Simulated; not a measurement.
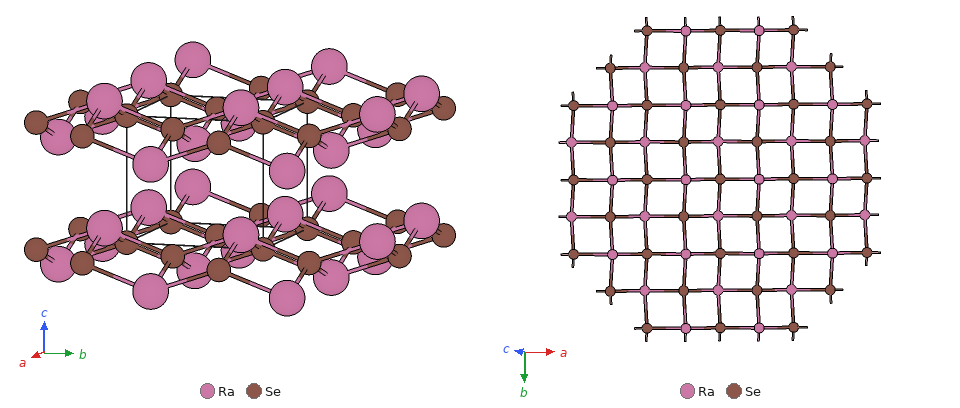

Left: the structure. Right: its underlying net. Nodes are coloured by element. One layer is drawn. Short stubs are edges that leave the cut-out.

RaSe (space group P4/nmm, No. 129): the end point of a relaxation at fixed volume with the program, DFT PBE, scalar-relativistic, plane waves, PAW; the starting structure was generated, so it need not be a known form of this composition.

Bonds are taken as Ra–Se below 3.7 Å. The graph is simplified in the usual way: terminal and isolated atoms are pruned, two-connected atoms become edges.

The result is a uninodal 4-connected, two-periodic (layers) net: Ra and Se are 4-connected nodes. It is the sql net, known from the square lattice. The layers lie parallel to (001).

| node | links | point symbol | coordination sequence |
| --- | --- | --- | --- |
| Ra and Se | 4 | 4⁴·6² | 4 8 12 16 |

Time and hardware: the PBE fixed-volume relaxation behind this (4 atoms in its input) took 1.8 min of wall time on 2 threads (processor not recorded). The program was a development build.
